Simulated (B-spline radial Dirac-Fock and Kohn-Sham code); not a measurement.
Neutral curium in the configuration [Rn] 5f5 6d3 7s2, which is not the ground configuration. Level of theory: the spherical Dirac–Fock density (average of configuration); calculated with a B-spline radial atomic code.

What should this plot look like? The X-ray form factor f against sin θ/λ.

f starts at 96, the number of electrons, falls to half near sin θ/λ = 0.70 Å⁻¹, and is 57.8 at sin θ/λ = 0.50 Å⁻¹ and 37.4 at sin θ/λ = 1.00 Å⁻¹. The initial fall is set by Σ⟨r²⟩ = 102 bohr².

Here it is:

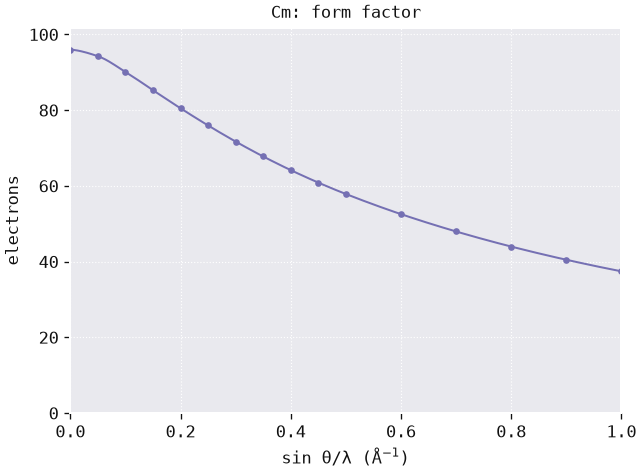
